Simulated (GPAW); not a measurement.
# Property calculation of ZnF2

- system: ZnF2, SMILES [F][Zn][F]
- method: PBE/plane waves, dispersion D3(BJ), scalar-relativistic datasets (GPAW 26.7.0)

The atoms were displaced at random from an optimised geometry.

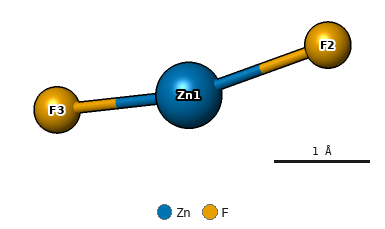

**Figure 1.** The structure (ball-and-stick view, seen at a tilt; atoms are numbered from 1 in the order of the input). Sticks mark near contacts. Bond lengths as drawn: F–Zn 1.63 to 1.71 Å.

### Key numbers

```tsv
quantity	value
outcome	converged
energy relative to the program's reference atoms	−8.8102 eV
dispersion energy	−0.000829 hartree
largest force	3.660 eV/Å
HOMO	−8.54 eV
LUMO	−2.75 eV
dipole moment	0.85 D
hardware	1 thread of Intel Xeon @ 2.70GHz, 189 GiB of memory available, shared host
wall time	33 s
peak memory	0.62 GiB
```

### Input file (gs_sp.py)
```python
from ase import Atoms
from ase.calculators.mixing import SumCalculator
from dftd3.ase import DFTD3
from gpaw import GPAW, PW
from gpaw.hybrids.eigenvalues import non_self_consistent_eigenvalues
from gpaw.hybrids.energy import non_self_consistent_energy

# Atomic positions
system = Atoms("ZnFF",
    positions=[[ -0.224264,  -0.093897,  -0.161798],
               [ -0.064127,  -0.104638,   1.545319],
               [ -0.031439,   0.074525,  -1.767599]])
system.set_cell([13.0, 13.0, 13.0])
system.center()

# GPAW settings
calc = GPAW(mode={"name": "pw", "ecut": 450}, xc="PBE", maxiter=120, txt="-")
system.calc = SumCalculator([DFTD3(method="PBE", damping="d3bj"), calc])

energy = system.get_potential_energy()
print(f"Energy: {energy:.5f} eV")
forces = system.get_forces()
print("Forces (eV/Ang)")
for symbol, f in zip(system.symbols, forces):
    print(f'{symbol:2} {f[0]:9.4f} {f[1]:9.4f} {f[2]:9.4f}')
homo, lumo = calc.get_homo_lumo()
print(f"HOMO = {homo:.3f} eV")
print(f"LUMO                    {lumo:.3f} eV")
print(f"Gap                     {lumo - homo:.3f} eV")

# Hybrid on top of these orbitals
e_hybrid = non_self_consistent_energy(calc, "HSE03").sum()
eig, vxc, vhyb = non_self_consistent_eigenvalues(calc, "HSE03")
levels = (eig - vxc + vhyb)[:, 0]
print(f"Hybrid energy = {e_hybrid:.4f} eV")
print("Hybrid levels (eV):", levels.round(3))
```

Launch command:
```bash
python gs_sp.py
```

### Output
```
__  _  _
 | _ |_)|_||  |
 |__||  | ||/\| - 26.7.0

units:  Angstrom and eV
cores:  1
OpenMP: False

Versions:
  Python: 3.12.14
  ASE:    3.29.0
  Numpy:  2.5.5
  Scipy:  1.18.1
  Libxc:  7.0.0

Input parameters:
  mode=PW(ecut=450),
  maxiter=120,
  xc=XC(name='PBE')

Diagonalizing LCAO Hamiltonian
Converting LCAO to pw mode
         .-------------------------------.
        /|                               |
       / |                               |
      /  |                               |
     /   |                               |
    /    |                               |
   /     |                               |
  /      |                               |
 *       |                               |
 |       |                               |
 |       |           F                   |
 |       |                               |
 |       |           Zn                  |
 |       |                               |
 |       |           F                   |
 |       |                               |
 |       .-------------------------------.
 |      /                               /
 |     /                               /
 |    /                               /
 |   /                               /
 |  /                               /
 | /                               /
 |/                               /
 *-------------------------------*

Atoms  # Å, Bohr magnetons
|   | symbol |        x |        y |        z |    initial magnetic moments |
|---|--------|----------|----------|----------|-----------------------------|
| 0 |     Zn | 6.403588 | 6.421159 | 6.449342 | ( 0.0000,  0.0000,  0.0000) |
| 1 |      F | 6.563725 | 6.410419 | 8.156459 | ( 0.0000,  0.0000,  0.0000) |
| 2 |      F | 6.596413 | 6.589582 | 4.843541 | ( 0.0000,  0.0000,  0.0000) |

Unit cell  # Å
| periodic |         x |         y |         z |   lengths |    angles |
|----------|-----------|-----------|-----------|-----------|-----------|
|       no | 13.000000 |  0.000000 |  0.000000 | 13.000000 | 90.000000 |
|       no |  0.000000 | 13.000000 |  0.000000 | 13.000000 | 90.000000 |
|       no |  0.000000 |  0.000000 | 13.000000 | 13.000000 | 90.000000 |

Number of symmetries: 1
Symmetry operations  # r_c * U_cc + t_c -> r_c
|   | kind |            matrix            |
|---|------|------------------------------|
| 0 |  E   |  1, 0, 0,  0, 1, 0,  0, 0, 1 |

BZ-sampling:
  Number of BZ points: 1
  Number of IBZ points: 1

  Monkhorst-Pack size: [1, 1, 1]
  Monkhorst-Pack shift: [0, 0, 0]

K-points  # in reciprocal-cell coordinates
|   |                                coordinates |     weight |
|---|--------------------------------------------|------------|
| 0 | (  0.00000000,   0.00000000,   0.00000000) | 1.00000000 |

Plane wave coefficients: 23749
Cutoff: 450.00000000000006 eV

Spin-components: 1 (collinear spins)
Bands:           17
Projectors:      16
Spin-degeneracy: 2
Datatype:        float64

  Storage: CPU
  Wave functions: 6_459_728 bytes (6_459_728 per core)
  Projectors: 8_739_632 bytes (8_739_632 per core)

Parallelization:
  kpt:    1
  domain: 1
  band:   1

Density:
  Valence electrons: 26.0
  Components: 1
  Grid points: [64 64 64]
  Charge: 0.0  # |e|

Potential:
  Grid points: [64 64 64]

species:
  Zn:
    name:    Zinc
    Z:       30.0
    valence: 12
    core:    18
    charge:  0.0  # [|e|]
    file:    Zn.PBE.gz
    compensation charges:
      type: gauss
      rc: 0.37  # [Å]
      lmax: 2
    cutoffs:
      filter: 2.14  # [Å]
      core: 2.28  # [Å]
    projectors
    | kind |    occ | energy [eV] | rcut [Å] |
    |------|--------|-------------|----------|
    |   4s |  2.000 |      -5.977 |    1.286 |
    |   4p |  0.000 |      -1.117 |    1.270 |
    |   3d | 10.000 |     -10.142 |    1.180 |
    |    s |        |      21.234 |    1.286 |
    |    p |        |      26.095 |    1.270 |
    |    d |        |      17.070 |    1.180 |

    Using partial waves for Zn as LCAO basis

  F:
    name:    Fluorine
    Z:       9.0
    valence: 7
    core:    2
    charge:  0.0  # [|e|]
    file:    F.PBE.gz
    compensation charges:
      type: gauss
      rc: 0.20  # [Å]
      lmax: 2
    cutoffs:
      filter: 1.14  # [Å]
      core: 0.74  # [Å]
    projectors
    | kind |    occ | energy [eV] | rcut [Å] |
    |------|--------|-------------|----------|
    |   2s |  2.000 |     -29.898 |    0.635 |
    |   2p |  5.000 |     -11.110 |    0.635 |
    |    s |        |      -2.687 |    0.635 |
    |    p |        |      16.102 |    0.635 |
    |    d |        |       0.000 |    0.635 |

    Using partial waves for F as LCAO basis

Reference energy: -54289.488223  # eV

eigensolver:
  PPCG
  Converge bands: occupied
  niter=2

density mixing:
  MSR1-Mixer
  Pratt-step length: 0.05
  Maximum mixing coefficient: 0.75
  Old densities: 10
  SVD Regularization: 0.005
  Good broyden scale: 1.0
  Trust region scale: 1.0
  Backstep threshold: 4.0
  History deletion threshold: 6.0
  Fourier metric: weight=20.0, sigma=0.015

occupation numbers:
  # Zero width

poisson solver:
  ecut: 3600.0000000000005  # eV

xc functional:
  name: PBE with 2 nearest neighbor stencil

Initialization done in: 4.064 s

convergence criteria:
- Maximum [total energy] change in last 3 cyles: 0.0005 eV / valence electron
- Maximum integral of absolute [dens]ity change: 0.0001 electrons / valence electron
- Maximum integral of absolute [eigenst]ate change: 4e-08 eV^2 / valence electron
maximum number of iterations: 120

SCF iterations
|iter     |     time |      energy | eigst |  dens |
|---------|----------|-------------|-------|-------|
|iter:   1| 00:00:05 |  -11.201003 | -0.02 |       |
|iter:   2| 00:00:06 |  -10.607015 | -1.53 | -1.04 |
|iter:   3| 00:00:08 |   -8.835413 | -0.41 | -1.08 |
|iter:   4| 00:00:09 |   -8.796530 | -1.80 | -1.51 |
|iter:   5| 00:00:11 |   -8.787453 | -2.67 | -1.82 |
|iter:   6| 00:00:12 |   -8.787646c| -3.36 | -2.58 |
|iter:   7| 00:00:13 |   -8.787626c| -4.28 | -2.98 |
|iter:   8| 00:00:15 |   -8.787634c| -4.72 | -3.48 |
|iter:   9| 00:00:16 |   -8.787636c| -6.13 | -3.88 |
|iter:  10| 00:00:18 |   -8.787636c| -7.12 | -4.24c|
|iter:  11| 00:00:20 |   -8.787636c| -7.64c| -4.83c|

Converged in 11 steps
SCF loop duration: 15.051 s (1.368 s/step)
Energy contributions relative to reference atoms: (reference = -54289.488223)

Energy contributions:
  Kinetic:          18.791499
  Coulomb:         -16.140540
  Zero:              0.396853
  External:          0.000000
  Xc:              -11.835448
  Entropy:           0.000000
  Spinorbit:         0.000000
  ----------------------------
  Free energy:      -8.787636
  Extrapolated:     -8.787636

dipole moment: (-0.146970, -0.063970, -0.077264)  # |e|*Ang

Fermi level: -5.494
Eigenvalues  # (at kpt = [0.000, 0.000, 0.000])
| band index |      eig [eV] | occ [0-2] |
|------------|---------------|-----------|
|          0 |       -28.868 |     2.000 |
|        ... |               |           |
|          5 |       -12.282 |     2.000 |
|          6 |       -12.282 |     2.000 |
|          7 |       -10.129 |     2.000 |
|          8 |        -9.710 |     2.000 |
|          9 |        -9.411 |     2.000 |
|         10 |        -9.300 |     2.000 |
|         11 |        -8.411 |     2.000 |
|         12 |        -8.390 |     2.000 |
|         13 |        -2.598 |     0.000 |
|         14 |        -0.604 |     0.000 |
|         15 |        -0.483 |     0.000 |
|         16 |         0.067 |     0.000 |

Gap: 5.792 eV
Transition (v -> c):
  (s=0, k=0, n=12, [0.00, 0.00, 0.00]) -> (s=0, k=0, n=13, [0.00, 0.00, 0.00])
No difference between direct/indirect transitions
vacuum-level: 0.154  # V
Energy: -8.81019 eV

Forces  # eV/Ang
|        x |        y |        z |
|----------|----------|----------|
|  0.05572 | -0.13217 |  3.18367 |  # Zn   0
| -0.28888 | -0.10451 |  0.46939 |  # F    1
|  0.15178 |  0.23531 | -3.65133 |  # F    2

Force computation time: 0.551  # s
Forces (eV/Ang)
Zn    0.0558   -0.1322    3.1837
F    -0.2889   -0.1044    0.4669
F     0.1517    0.2352   -3.6489
HOMO = -8.390 eV
LUMO                    -2.598 eV
Gap                     5.792 eV
IBZ(<points: 1, symmetries: 1>)
Occupied bands: 13
Transforming wave functions from IBZ to BZ: 0.013 seconds
Distributing wave functions and iFFT-ing to real space: 0.047 seconds
DFT energy: -8.787635905834579 eV
minus DFT-XC energy: 11.835447647312217 eV
Semi-local contribution: 567.788 eV (3.492 seconds)
Calculating EXX contributions: 2.078 seconds
Core-core contribution:           -461.057
Valence-core contribution:         -48.316
Valence-valence contribution:      -93.812
IBZ(<points: 1, symmetries: 1>)
Occupied bands: 13
Transforming wave functions from IBZ to BZ: 0.017 seconds
Distributing wave functions and iFFT-ing to real space: 0.080 seconds
Calculating eigenvalues:
  k-points: 1
  Bands: 0-16 (inclusive)
  Seconds: 1.273 (wave-function broadcasting: 0.045 seconds)
HSE06-eigenvalue shifts:
  min: -3.706 eV
  ave: -2.081 eV
  max: 0.179 eV
Hybrid energy = -32.3489 eV
Hybrid levels (eV): [[-32.575 -31.829 -16.247 -15.918 -15.901 -15.467 -15.467 -12.137 -11.831
  -11.605 -11.45  -10.721 -10.703  -2.419  -0.469  -0.355   0.09 ]]
```

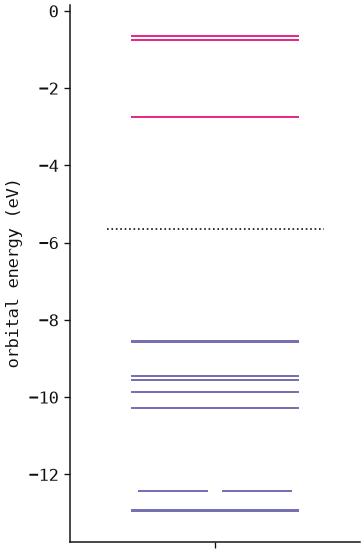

**Figure 2.** Orbital energies near the frontier; the dotted line parts filled from empty levels, and levels within 0.02 eV of each other stand side by side. Highest filled −8.54 eV, lowest empty −2.75 eV, 5.79 eV apart.
